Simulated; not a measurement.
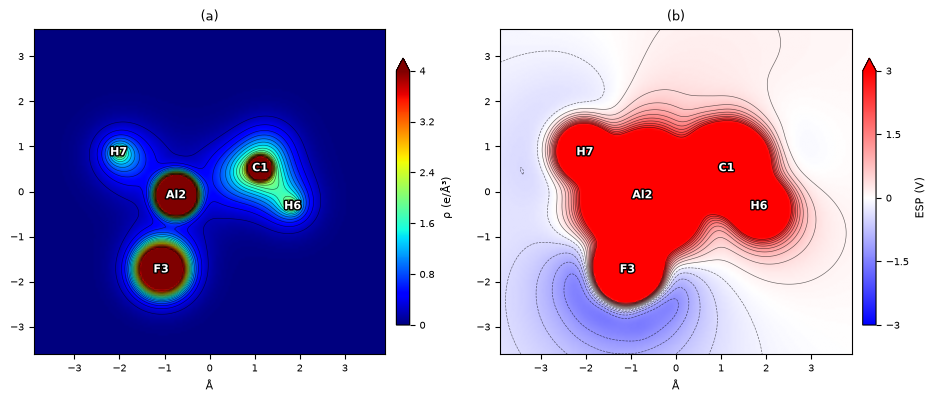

The picture shows: CH$_{4}$AlF (SMILES [CH3][AlH][F]). (a) electron density; (b) electrostatic potential on the plane of atoms C1, Al2 and H7.

All numbers below come from an electronic-structure code, RKS PBE-D4/def2-SVP.

```xyz
7

C    -0.6814    0.5315   -0.2650
Al    0.8151   -0.6154    0.2380
F     1.3542   -1.7841   -0.8492
H    -0.3739    1.5995   -0.2605
H    -1.5121    0.4416    0.4677
H    -1.0828    0.2945   -1.2708
H     1.6117   -0.5567    1.6194
```

Describe what can be read from this map.

- The section cuts through C, Al, F and H sites.
- Al–F (1.68 Å): ρ at the midpoint is about 0.76 e/Å³.
- C–Al (1.95 Å): the density is about 0.72 e/Å³ at the midpoint.
- C–H (1.11 Å): ρ is about 1.8 e/Å³ halfway.
- Al–H (1.60 Å): ρ at the midpoint is about 0.52 e/Å³.
- Outside the dense part of the molecule the potential is most negative (−1.6 V) near F3.

Run time: the PBE-D4/def2-SVP relaxation behind this (7 atoms in its input) needed 13 s of wall time on one thread of Intel Xeon Platinum 8175M (Skylake/Cascade Lake), with a peak memory of 0.14 GiB. The host was shared, so the time is rough. The program was a development build.
